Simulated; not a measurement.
**CClFNSi: geometry relaxation**

- system: CClFNSi, multiplicity 2
- method: r2SCAN/def2-SVP, UKS

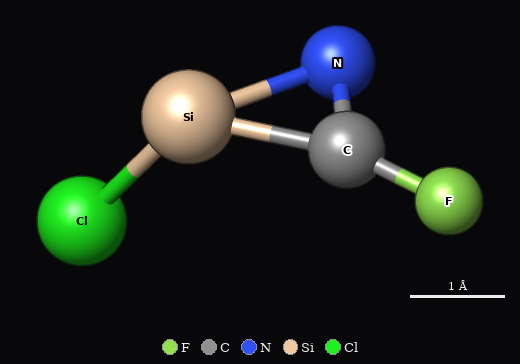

Figure 1. The input geometry (ball-and-stick view, seen at a tilt). Bond lengths as drawn: Cl–Si 2.02 Å, C–F 1.31 Å, C–N 1.27 Å, C–Si 1.76 Å and N–Si 1.77 Å.

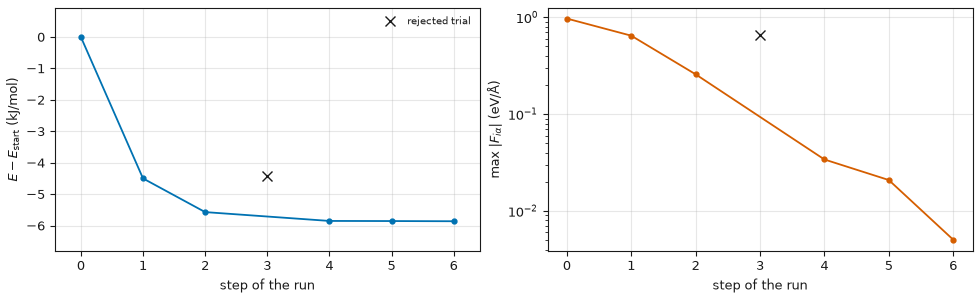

Figure 2. Progress of the relaxation, step by step (the first geometry is step 0 here and step 1 in the log).

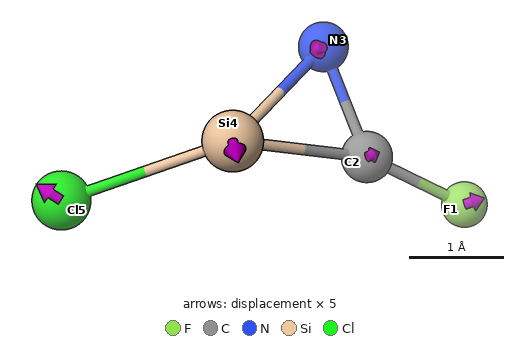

Figure 3. The starting structure with the displacements as pink arrows, magnified 5 times (ball-and-stick view, seen at a tilt). The two geometries are laid on each other by the best rigid fit. The largest move after the best rigid fit is that of Cl5, 0.067 Å. By element the largest moves are Cl 0.067 Å, Si 0.065 Å, N 0.049 Å, F 0.048 Å, C 0.033 Å. Distances before and after: Si4–Cl5 2.023 → 2.073 Å, N3–Si4 1.774 → 1.821 Å, C2–Si4 1.756 → 1.796 Å. Among the angles that change: N3–Si4–Cl5 119.8° → 115.3°, F1–C2–Si4 162.2° → 159.8°. After 6 geometry steps the energy has fallen by 5.86 kJ/mol. The largest force component goes from 0.97 to 0.0051 eV/Å. The line search rejected the trial step at point 3 (counted from 0) and went back. (Atoms are counted from 1 in the order of the input.)

The input that produced these results follows, with the program's output.

Input
```yaml
crystal:
  periodic: [false, false, false]
  atoms:
    - {symbol: F, position_ang: [0.158300, -2.281300, -0.638700]}
    - {symbol: C, position_ang: [0.216600, -1.043700, -0.212100]}
    - {symbol: "N", position_ang: [1.240300, -0.391700, 0.161000]}
    - {symbol: Si, position_ang: [-0.233900, 0.593200, 0.234800]}
    - {symbol: Cl, position_ang: [-0.525700, 2.070200, -1.116500]}
basis:
  gaussian:
    orbitals: def2-SVP
magnetization:
  spin_polarized: true
  initial_magnetization: 1
hamiltonian:
  xc: r2scan
relax: {}
```

Run as:
```bash
dft run run.yaml --threads 1 --pin off --max-ram 3480MiB --events-out events.jsonl --progress --plain --runs-dir runs
```

Output
```
The last accepted step is kept in runs//last_step.txt (removed where the run ends without a failure and the disk answers)
Functional definition: r2SCAN
  name "r2SCAN"
  parameter k0 = 0.174
  parameter k1 = 0.065
  parameter a1 = 4.9479
  exchange = r2scan_x(k0 = k0, k1 = k1, a1 = a1)
  correlation = r2scan_c
869 factors; their error is unknown
mean field evaluation 1: about -25621.5856 eV, gradient 3.7e1 eV
mean field evaluation 2: about -25567.0283 eV, gradient 9.4e1 eV
mean field evaluation 4: about -25627.9176 eV, gradient 6.3e0 eV
mean field evaluation 8: about -25628.0908 eV, gradient 1.5e-1 eV
mean field evaluation 16: about -25628.0182 eV, gradient 2.5e-3 eV
mean field -25628.01824563 eV, -941.8122992323 hartree, gradient 6.4e-5 eV, S^2 0.754882; 0 other end points of the search recorded, 0 dependent functions left out
the calculation of the forces begins
reference -25628.01825270 eV, -941.8122994919 hartree; 27, 26 occupied and 51, 52 virtual orbitals, 869 factors
relax step   1: F+E_penalty+E_count = -25628.01824563 eV  Δ(F+E_penalty+E_count) = +0.000e0 eV  max|allowed force component| = 9.716e-1 eV/Å  Δτ_max = 0.0000 Å  (37 SCF iters, accepted)
these checks for a lower state are left out or cut short: starts, cluster_reference, orbital_swaps, neighbouring_geometries, increment
869 factors; their error is unknown
mean field -25628.06486328 eV, -941.8140123992 hartree, gradient 2.2e-5 eV, S^2 0.755208; 0 other end points of the search recorded, 0 dependent functions left out
the calculation of the forces begins
reference -25628.06487034 eV, -941.8140126586 hartree; 27, 26 occupied and 51, 52 virtual orbitals, 869 factors
relax step   2: F+E_penalty+E_count = -25628.06486328 eV  Δ(F+E_penalty+E_count) = -4.662e-2 eV  max|allowed force component| = 6.465e-1 eV/Å  Δτ_max = 0.0497 Å  (42 SCF iters, accepted)
these checks for a lower state are left out or cut short: starts, cluster_reference, orbital_swaps, neighbouring_geometries, increment
869 factors; their error is unknown
mean field evaluation 32: about -25628.0760 eV, gradient 1.7e-4 eV
mean field -25628.07596280 eV, -941.8144202991 hartree, gradient 1.2e-5 eV, S^2 0.755549; 0 other end points of the search recorded, 0 dependent functions left out
the calculation of the forces begins
reference -25628.07596986 eV, -941.8144205585 hartree; 27, 26 occupied and 51, 52 virtual orbitals, 869 factors
relax step   3: F+E_penalty+E_count = -25628.07596280 eV  Δ(F+E_penalty+E_count) = -1.110e-2 eV  max|allowed force component| = 2.581e-1 eV/Å  Δτ_max = 0.0183 Å  (44 SCF iters, accepted)
these checks for a lower state are left out or cut short: starts, cluster_reference, orbital_swaps, neighbouring_geometries, increment
869 factors; their error is unknown
mean field -25628.06417870 eV, -941.8139872416 hartree, gradient 2.2e-5 eV, S^2 0.756215; 0 other end points of the search recorded, 0 dependent functions left out
the calculation of the forces begins
reference -25628.06418578 eV, -941.8139875018 hartree; 27, 26 occupied and 51, 52 virtual orbitals, 869 factors
relax step   4: F+E_penalty+E_count = -25628.06417870 eV  Δ(F+E_penalty+E_count) = +1.178e-2 eV  max|allowed force component| = 6.555e-1 eV/Å  Δτ_max = 0.0398 Å  (42 SCF iters, rejected (line search))
these checks for a lower state are left out or cut short: starts, cluster_reference, orbital_swaps, neighbouring_geometries, increment
869 factors; their error is unknown
mean field -25628.07887695 eV, -941.8145273923 hartree, gradient 1.8e-5 eV, S^2 0.755892; 0 other end points of the search recorded, 0 dependent functions left out
the calculation of the forces begins
reference -25628.07888401 eV, -941.8145276515 hartree; 27, 26 occupied and 51, 52 virtual orbitals, 869 factors
relax step   5: F+E_penalty+E_count = -25628.07887695 eV  Δ(F+E_penalty+E_count) = -2.914e-3 eV  max|allowed force component| = 3.404e-2 eV/Å  Δτ_max = 0.0187 Å  (40 SCF iters, accepted)
these checks for a lower state are left out or cut short: starts, cluster_reference, orbital_swaps, neighbouring_geometries, increment
869 factors; their error is unknown
mean field -25628.07891368 eV, -941.8145287418 hartree, gradient 2.4e-5 eV, S^2 0.755860; 0 other end points of the search recorded, 0 dependent functions left out
the calculation of the forces begins
reference -25628.07892074 eV, -941.8145290012 hartree; 27, 26 occupied and 51, 52 virtual orbitals, 869 factors
relax step   6: F+E_penalty+E_count = -25628.07891368 eV  Δ(F+E_penalty+E_count) = -3.672e-5 eV  max|allowed force component| = 2.088e-2 eV/Å  Δτ_max = 0.0068 Å  (42 SCF iters, accepted)
these checks for a lower state are left out or cut short: starts, cluster_reference, orbital_swaps, neighbouring_geometries, increment
869 factors; their error is unknown
mean field -25628.07897596 eV, -941.8145310307 hartree, gradient 1.3e-5 eV, S^2 0.755862; 0 other end points of the search recorded, 0 dependent functions left out
the calculation of the forces begins
reference -25628.07898302 eV, -941.8145312900 hartree; 27, 26 occupied and 51, 52 virtual orbitals, 869 factors
relax step   7: F+E_penalty+E_count = -25628.07897596 eV  Δ(F+E_penalty+E_count) = -6.228e-5 eV  max|allowed force component| = 5.056e-3 eV/Å  Δτ_max = 0.0039 Å  (36 SCF iters, accepted)
869 factors; their error is unknown
mean field evaluation 64: about -25628.0790 eV, gradient 1.4e-5 eV
mean field -25628.07897596 eV, -941.8145310307 hartree, gradient 1.4e-5 eV, S^2 0.755862; 1 other end points of the search recorded, 0 dependent functions left out
the calculation of the forces begins
reference -25628.07898302 eV, -941.8145312900 hartree; 27, 26 occupied and 51, 52 virtual orbitals, 869 factors
Total energy: -25628.07898302 eV, -941.8145312900 hartree
Atom 0 at     0.167981    -2.319351    -0.610482 Å, force    -0.000963    -0.004188    -0.001414 eV/Å
Atom 1 at     0.234119    -1.072053    -0.208553 Å, force     0.002849     0.005056     0.000974 eV/Å
Atom 2 at     1.247893    -0.375040     0.114707 Å, force    -0.002425    -0.000611     0.000264 eV/Å
Atom 3 at    -0.295928     0.582055     0.247433 Å, force     0.000982    -0.000662     0.001094 eV/Å
Atom 4 at    -0.498465     2.131090    -1.114606 Å, force    -0.000444     0.000405    -0.000918 eV/Å
Dipole moment:    -0.310464     0.078841     0.143451 e Å
```

Trajectory as extended XYZ (Å, eV, eV/Å), 7 frames, from step=1 to step=7
```
5
Properties=species:S:1:pos:R:3:forces:R:3 step=1 energy=-25628.01825
F     0.1583   -2.2813   -0.6387   -0.0448  -0.1982  -0.0361
C     0.2166   -1.0437   -0.2121   -0.1077  -0.8085  -0.2634
N     1.2403   -0.3917    0.1610    0.9716  -0.0681   0.0385
Si   -0.2339    0.5932    0.2348   -0.7569   0.3858   0.8627
Cl   -0.5257    2.0702   -1.1165   -0.0621   0.6890  -0.6017
5
Properties=species:S:1:pos:R:3:forces:R:3 step=2 energy=-25628.06486
F     0.1712   -2.3065   -0.6236   -0.0700  -0.0126   0.0119
C     0.2170   -1.0628   -0.2059    0.2495  -0.4556  -0.1430
N     1.2420   -0.3830    0.1341    0.3135  -0.1723  -0.0317
Si   -0.2614    0.5811    0.2459   -0.5121   0.6465   0.1545
Cl   -0.5131    2.1180   -1.1220    0.0191  -0.0060   0.0084
5
Properties=species:S:1:pos:R:3:forces:R:3 step=3 energy=-25628.07596
F     0.1762   -2.3195   -0.6141   -0.0763   0.0287   0.0056
C     0.2208   -1.0713   -0.2088    0.2581  -0.0434   0.0105
N     1.2429   -0.3806    0.1216   -0.0252  -0.1072  -0.0431
Si   -0.2789    0.5862    0.2478   -0.1685   0.1577  -0.0051
Cl   -0.5055    2.1319   -1.1179    0.0118  -0.0358   0.0321
5
Properties=species:S:1:pos:R:3:forces:R:3 step=4 energy=-25628.06418 accepted=F
F     0.1549   -2.3233   -0.6050    0.2443  -0.0993   0.0385
C     0.2555   -1.0838   -0.1961   -0.6416   0.0314  -0.2076
N     1.2439   -0.3566    0.1054    0.6555  -0.1325   0.0379
Si   -0.3075    0.5661    0.2286   -0.2732   0.2292   0.1769
Cl   -0.4912    2.1443   -1.1044    0.0150  -0.0288  -0.0457
5
Properties=species:S:1:pos:R:3:forces:R:3 step=5 energy=-25628.07888
F     0.1685   -2.3194   -0.6105    0.0046  -0.0086  -0.0048
C     0.2339   -1.0722   -0.2089   -0.0095   0.0210   0.0146
N     1.2460   -0.3723    0.1126    0.0340  -0.0296  -0.0004
Si   -0.2968    0.5814    0.2501   -0.0235   0.0178  -0.0174
Cl   -0.4960    2.1292   -1.1148   -0.0055  -0.0006   0.0080
5
Properties=species:S:1:pos:R:3:forces:R:3 step=6 energy=-25628.07891
F     0.1680   -2.3204   -0.6096    0.0007  -0.0106  -0.0016
C     0.2347   -1.0730   -0.2085   -0.0209   0.0185  -0.0064
N     1.2484   -0.3768    0.1160    0.0084   0.0185   0.0013
Si   -0.2951    0.5826    0.2446    0.0051  -0.0201   0.0113
Cl   -0.5004    2.1344   -1.1140    0.0066  -0.0064  -0.0046
5
Properties=species:S:1:pos:R:3:forces:R:3 step=7 energy=-25628.07898
F     0.1680   -2.3194   -0.6105   -0.0010  -0.0042  -0.0014
C     0.2341   -1.0721   -0.2086    0.0028   0.0051   0.0010
N     1.2479   -0.3750    0.1147   -0.0024  -0.0006   0.0003
Si   -0.2959    0.5821    0.2474    0.0010  -0.0007   0.0011
Cl   -0.4985    2.1311   -1.1146   -0.0004   0.0004  -0.0009
```

Key numbers

| quantity | value |
| --- | --- |
| outcome | converged |
| total energy | −941.814531 hartree |
| basis functions | 78 |
| largest force | 0.006 eV/Å |
| ⟨S²⟩ | 0.756 |
| SCF solution under orbital rotations | stable |
| dipole moment | 1.69 D |
| hardware | 1 thread of Arm Neoverse V1, 24 GiB of memory available, shared host |
| wall time | 65 s |
| peak memory | 0.2 GiB |
